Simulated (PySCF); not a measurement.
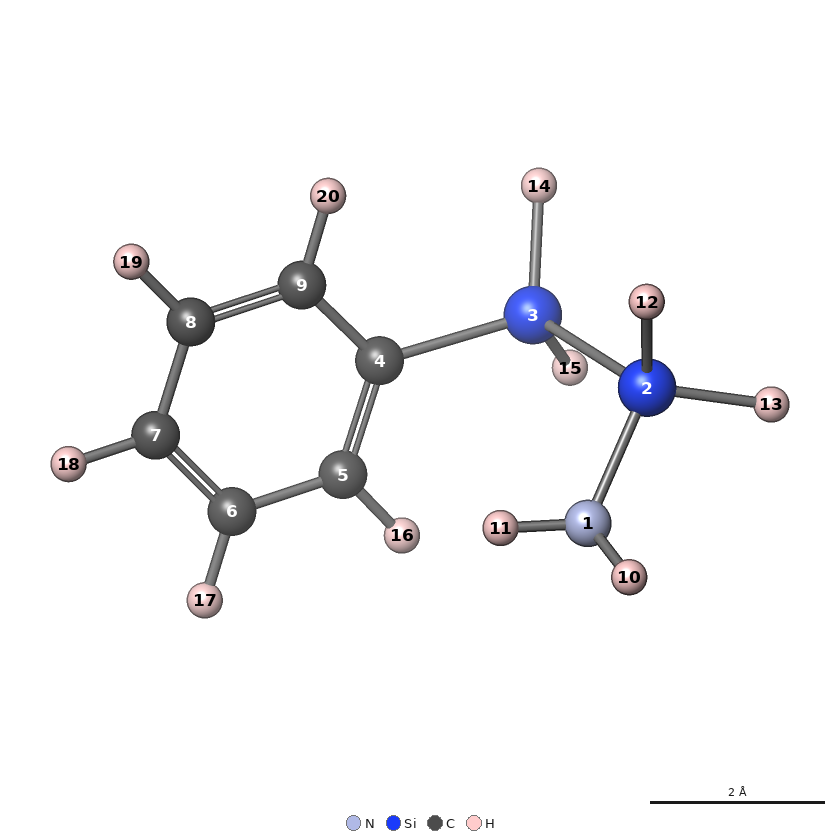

Orthographic view. Depth is shown by fading: the farther an atom, the more it takes the colour of the background. The computed structure is the end point of a PBE0-D3(BJ)/def2-SVP optimisation. No frequency run is at hand to confirm it as a minimum.

Write a MOL file (V2000) with the atoms in numerical order, bonds sorted by atom number with the orders drawn, and coordinates in the frame of the picture: x right, y up, z towards the viewer, origin at the mean position.

```
C6H11NSi2
                    3D

 20 20  0  0  0  0  0  0  0  0999 V2000
    2.0700   -1.4000    1.0600 N   0  0  0  0  0  0  0  0  0  0  0  0
    2.7500    0.1600    0.7200 Si  0  0  0  0  0  4  0  0  0  0  0  0
    1.4400    1.0000   -1.0300 Si  0  0  0  0  0  4  0  0  0  0  0  0
   -0.3300    0.4800   -0.6400 C   0  0  0  0  0  0  0  0  0  0  0  0
   -0.7500   -0.8400   -0.9000 C   0  0  0  0  0  0  0  0  0  0  0  0
   -2.0300   -1.2600   -0.5500 C   0  0  0  0  0  0  0  0  0  0  0  0
   -2.9100   -0.3800    0.0800 C   0  0  0  0  0  0  0  0  0  0  0  0
   -2.5000    0.9200    0.3600 C   0  0  0  0  0  0  0  0  0  0  0  0
   -1.2200    1.3500    0.0000 C   0  0  0  0  0  0  0  0  0  0  0  0
    2.5500   -2.0200    1.7000 H   0  0  0  0  0  0  0  0  0  0  0  0
    1.0700   -1.4500    1.1900 H   0  0  0  0  0  0  0  0  0  0  0  0
    2.7500    1.1500    1.8600 H   0  0  0  0  0  0  0  0  0  0  0  0
    4.1900   -0.0300    0.3400 H   0  0  0  0  0  0  0  0  0  0  0  0
    1.5100    2.4900   -1.1400 H   0  0  0  0  0  0  0  0  0  0  0  0
    1.8600    0.3900   -2.3300 H   0  0  0  0  0  0  0  0  0  0  0  0
   -0.0700   -1.5400   -1.4000 H   0  0  0  0  0  0  0  0  0  0  0  0
   -2.3400   -2.2900   -0.7700 H   0  0  0  0  0  0  0  0  0  0  0  0
   -3.9100   -0.7200    0.3600 H   0  0  0  0  0  0  0  0  0  0  0  0
   -3.1900    1.6100    0.8500 H   0  0  0  0  0  0  0  0  0  0  0  0
   -0.9200    2.3700    0.2200 H   0  0  0  0  0  0  0  0  0  0  0  0
  1  2  1  0
  1 10  1  0
  1 11  1  0
  2  3  1  0
  2 12  1  0
  2 13  1  0
  3  4  1  0
  3 14  1  0
  3 15  1  0
  4  5  2  0
  4  9  1  0
  5  6  1  0
  5 16  1  0
  6  7  2  0
  6 17  1  0
  7  8  1  0
  7 18  1  0
  8  9  2  0
  8 19  1  0
  9 20  1  0
M  END
```

Cost: the PBE0-D3(BJ)/def2-SVP geometry optimisation behind this (20 atoms in its input) needed 4.2 min (wall time) on one thread of Arm Neoverse V1, with a peak memory of 0.92 GiB. The host was shared with other jobs.
